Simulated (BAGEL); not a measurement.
# C5H2O (SMILES C#CC#CC=O) at 3 levels

We compute a comparison of 3 runs (B3LYP/6-31G*, PBE0/6-31G*, RI-MP2/6-31G*) of C5H2O. 

The results are computed with BAGEL 1.2.2.

5 further runs of the same task are left out: 3 that didn't finish, 2 set aside as unsound or not needed. Runs told in other sessions of the task aren't counted.

## (1) Starting point

C5H2O: 8 atoms, total charge 0, spin state singlet. SMILES: `C#CC#CC=O`. Geometry: relaxed at GFN2-xTB.

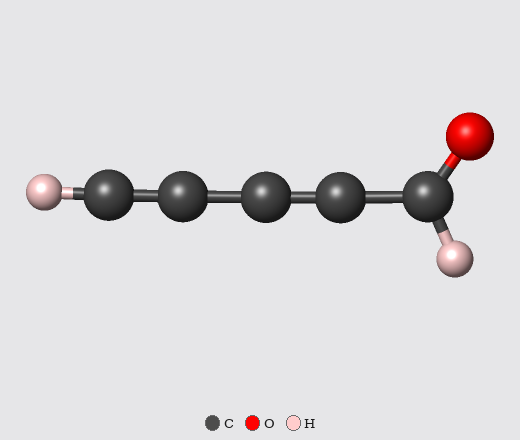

Viewed from a chosen angle; carbon dark grey, oxygen red, hydrogen pink.

## (2) The energy at B3LYP/6-31G(d) (density fitting with qzvpp-jkfit, spherical functions) (run 1)

input.json reads:

```json
{ "bagel": [

{
  "title": "molecule",
  "basis": "6-31gs.json",
  "df_basis": "qzvpp-jkfit",
  "angstrom": true,
  "geometry": [
    { "atom": "C", "xyz": [       2.766170,      -0.863050,      -0.108840 ] },
    { "atom": "C", "xyz": [       1.615310,      -0.503820,      -0.083470 ] },
    { "atom": "C", "xyz": [       0.323840,      -0.100020,      -0.034290 ] },
    { "atom": "C", "xyz": [      -0.832400,       0.264950,       0.019120 ] },
    { "atom": "C", "xyz": [      -2.188860,       0.680720,       0.098600 ] },
    { "atom": "O", "xyz": [      -2.969760,       0.360490,       0.956450 ] },
    { "atom": "H", "xyz": [       3.761180,      -1.194510,      -0.112950 ] },
    { "atom": "H", "xyz": [      -2.475480,       1.355240,      -0.734610 ] }
  ]
},

{
  "title": "ks",
  "xc_func": "b3lyp",
  "charge": 0
},

{
  "title": "print",
  "file": "orbitals.molden",
  "orbitals": true
}

]}
```

The basis set 6-31G* is read from a file made from the Basis Set Exchange's data (not shown).

The run is started by

```bash
$ BAGEL_NUM_THREADS=1 BAGEL input.json > input.out
```

What it wrote:

```text
* using 1 threads per process

  ===============================================================
  ===============================================================

  *** Geometry ***

  { "atom" : "C", "xyz" : [      5.227304,     -1.630928,     -0.205678 ] },
  { "atom" : "C", "xyz" : [      3.052494,     -0.952082,     -0.157735 ] },
  { "atom" : "C", "xyz" : [      0.611969,     -0.189010,     -0.064799 ] },
  { "atom" : "C", "xyz" : [     -1.573008,      0.500683,      0.036132 ] },
  { "atom" : "C", "xyz" : [     -4.136346,      1.286374,      0.186327 ] },
  { "atom" : "O", "xyz" : [     -5.612033,      0.681227,      1.807429 ] },
  { "atom" : "H", "xyz" : [      7.107600,     -2.257297,     -0.213445 ] },
  { "atom" : "H", "xyz" : [     -4.677979,      2.561032,     -1.388212 ] },

  Number of auxiliary basis functions:      488

  Since a DF basis is specified, we compute 2- and 3-index integrals:
    o Being stored without compression. Storage requirement is 0.030 GB

  Number of basis functions:       88
  Number of electrons      :       40

    * METHOD: MOLECULE                             0.34

  *** Kohn-Sham DFT ***

    * Removing 13511 points whose weight is below 1.00e-10
    * Grid points: 105737

  === Nuclear Repulsion ===
   159.2918693866

       - DIIS with orbital gradients will be used.

  === KS iteration (b3lyp / 6-31gs.json) ===
      0       -227.12900183          0.17198067           0.35
      1       -137.84653506          0.17856301           0.41
      2       -145.50903180          0.17443901           0.38
      3       -226.29033514          0.19342235           0.39
      4       -257.42823872          0.08745937           0.37
      5       -260.86700938          0.08785241           0.36
[... 17 lines of this table left out ...]
     23       -266.79501136          0.00000004           0.36
     24       -266.79501136          0.00000001           0.36
    * SCF iteration converged.

    * Permanent dipole moment:
           (   -1.164709,    -0.026106,     0.616653) a.u.

    * METHOD: KS                                   9.73

    * METHOD: PRINT                                0.01

  ===============================================================
```

Run time: 11 s. Hardware: 1 thread of Intel Xeon at 2.60GHz (Ice Lake), shared host; peak memory 0.43 GiB.

## (3) A single-point energy at PBE0/6-31G(d) (density fitting with qzvpp-jkfit, spherical functions) (run 2)

input.json reads:

```json
{ "bagel" : [

{
  "title" : "molecule",
  "basis" : "6-31gs.json",
  "df_basis" : "qzvpp-jkfit",
  "angstrom" : true,
  "geometry" : [
    { "atom" : "C", "xyz" : [       2.766170,      -0.863050,      -0.108840 ] },
    { "atom" : "C", "xyz" : [       1.615310,      -0.503820,      -0.083470 ] },
    { "atom" : "C", "xyz" : [       0.323840,      -0.100020,      -0.034290 ] },
    { "atom" : "C", "xyz" : [      -0.832400,       0.264950,       0.019120 ] },
    { "atom" : "C", "xyz" : [      -2.188860,       0.680720,       0.098600 ] },
    { "atom" : "O", "xyz" : [      -2.969760,       0.360490,       0.956450 ] },
    { "atom" : "H", "xyz" : [       3.761180,      -1.194510,      -0.112950 ] },
    { "atom" : "H", "xyz" : [      -2.475480,       1.355240,      -0.734610 ] }
  ]
},

{ "title" : "ks", "xc_func" : "pbe0" },

{ "title" : "print", "file" : "orbitals.molden", "orbitals" : true }

]}
```

The basis set 6-31G* is read from a file made from the Basis Set Exchange's data (not shown).

The run is started by

```bash
$ BAGEL_NUM_THREADS=1 BAGEL input.json > input.out
```

What it wrote:

```text
* using 1 threads per process

  ===============================================================
  ===============================================================

  *** Geometry ***

  { "atom" : "C", "xyz" : [      5.227304,     -1.630928,     -0.205678 ] },
  { "atom" : "C", "xyz" : [      3.052494,     -0.952082,     -0.157735 ] },
  { "atom" : "C", "xyz" : [      0.611969,     -0.189010,     -0.064799 ] },
  { "atom" : "C", "xyz" : [     -1.573008,      0.500683,      0.036132 ] },
  { "atom" : "C", "xyz" : [     -4.136346,      1.286374,      0.186327 ] },
  { "atom" : "O", "xyz" : [     -5.612033,      0.681227,      1.807429 ] },
  { "atom" : "H", "xyz" : [      7.107600,     -2.257297,     -0.213445 ] },
  { "atom" : "H", "xyz" : [     -4.677979,      2.561032,     -1.388212 ] },

  Number of auxiliary basis functions:      488

  Since a DF basis is specified, we compute 2- and 3-index integrals:
    o Being stored without compression. Storage requirement is 0.030 GB

  Number of basis functions:       88
  Number of electrons      :       40

    * METHOD: MOLECULE                             0.26

  *** Kohn-Sham DFT ***

    * Removing 13511 points whose weight is below 1.00e-10
    * Grid points: 105737

  === Nuclear Repulsion ===
   159.2918693866

       - DIIS with orbital gradients will be used.

  === KS iteration (pbe0 / 6-31gs.json) ===
      0       -226.77919911          0.17163389           0.35
      1       -138.19611560          0.17724372           0.38
      2       -145.98501884          0.17558228           0.39
      3       -226.72657231          0.18690291           0.35
      4       -259.76320368          0.08344442           0.35
      5       -259.04390199          0.09088745           0.37
[... 19 lines of this table left out ...]
     25       -266.47875361          0.00000003           0.35
     26       -266.47875361          0.00000001           0.35
    * SCF iteration converged.

    * Permanent dipole moment:
           (   -1.158179,    -0.035462,     0.626450) a.u.

    * METHOD: KS                                  10.20

    * METHOD: PRINT                                0.01

  ===============================================================
```

Wall time 11 s (1 thread of Intel Xeon at 2.60GHz (Ice Lake), shared host); peak memory 0.43 GiB.

## (4) The energy at RI-MP2/6-31G(d) (density fitting with qzvpp-jkfit, spherical functions) (run 3)

input.json reads:

```json
{ "bagel": [

{
  "title": "molecule",
  "basis": "6-31gs.json",
  "df_basis": "qzvpp-jkfit",
  "angstrom": true,
  "geometry": [
    { "atom": "C", "xyz": [       2.766170,      -0.863050,      -0.108840 ] },
    { "atom": "C", "xyz": [       1.615310,      -0.503820,      -0.083470 ] },
    { "atom": "C", "xyz": [       0.323840,      -0.100020,      -0.034290 ] },
    { "atom": "C", "xyz": [      -0.832400,       0.264950,       0.019120 ] },
    { "atom": "C", "xyz": [      -2.188860,       0.680720,       0.098600 ] },
    { "atom": "O", "xyz": [      -2.969760,       0.360490,       0.956450 ] },
    { "atom": "H", "xyz": [       3.761180,      -1.194510,      -0.112950 ] },
    { "atom": "H", "xyz": [      -2.475480,       1.355240,      -0.734610 ] }
  ]
},

{ "title": "hf" },

{ "title": "mp2", "ncore": 6 }

]}
```

The basis set 6-31G* is read from a file made from the Basis Set Exchange's data (not shown).

The run is started by

```bash
$ BAGEL_NUM_THREADS=1 BAGEL input.json > input.out
```

What it wrote:

```text
* using 1 threads per process

  ===============================================================
  ===============================================================

  *** Geometry ***

  { "atom" : "C", "xyz" : [      5.227304,     -1.630928,     -0.205678 ] },
  { "atom" : "C", "xyz" : [      3.052494,     -0.952082,     -0.157735 ] },
  { "atom" : "C", "xyz" : [      0.611969,     -0.189010,     -0.064799 ] },
[... 4 lines of this table left out ...]
  { "atom" : "H", "xyz" : [     -4.677979,      2.561032,     -1.388212 ] },

  Number of auxiliary basis functions:      488

  Since a DF basis is specified, we compute 2- and 3-index integrals:
    o Being stored without compression. Storage requirement is 0.030 GB

  Number of basis functions:       88
  Number of electrons      :       40

    * METHOD: MOLECULE                             0.26

  *** RHF ***

  === Nuclear Repulsion ===
   159.2918693866

      * DIIS with orbital gradients will be used.

  === RHF iteration (6-31gs.json) ===
      0       -264.99286667          0.01901994           0.06
      1       -265.10759856          0.01469125           0.06
      2       -265.20990099          0.00247329           0.06
[... 21 lines of this table left out ...]
     24       -265.21471984          0.00000001           0.06
    * SCF iteration converged.

    * Permanent dipole moment:
           (   -1.213124,    -0.107099,     0.757435) a.u.

    * METHOD: HF                                   1.58

  *** RHF ***

  === Nuclear Repulsion ===
   159.2918693866

      * DIIS with orbital gradients will be used.

  === RHF iteration (6-31gs.json) ===
      0       -265.21471984          0.00000001           0.06
    * SCF iteration converged.

    * Permanent dipole moment:
           (   -1.213124,    -0.107099,     0.757435) a.u.

  === DF-MP2 calculation ===

    * freezing 6 orbitals
    * 3-index integral transformation done
    * assembly done

      MP2 correlation energy:   -0.7848661639      0.05

      MP2 total energy:       -265.9995860062

    * METHOD: MP2                                  0.18

  ===============================================================
```

It took 2.2 s on 1 thread of Intel Xeon at 2.60GHz (Ice Lake), shared host; peak memory 0.12 GiB.

## (5) All runs side by side

```tsv
run	level	frozen core orbitals	energy (Eh)	dipole moment (D)	HOMO energy (eV)	LUMO energy (eV)	wall time
1	B3LYP/6-31G* (density fitting with qzvpp-jkfit, spherical functions)	–	-266.795011	3.35	-7.49	-2.51	11 s
2	PBE0/6-31G* (density fitting with qzvpp-jkfit, spherical functions)	–	-266.478754	3.35	-7.81	-2.40	11 s
3	RI-MP2/6-31G* (density fitting with qzvpp-jkfit, spherical functions)	6	-265.999586	–	–	–	2.2 s
```

## (6) What came out

| quantity | value |
| --- | --- |
| run 3: total energy | -265.99959 Eh |
| run 3: correlation energy (6 core orbitals frozen) | -784.9 mEh |

Totals of different functionals can't be ranked against each other. All runs together took 24 s, the longest 11 s.
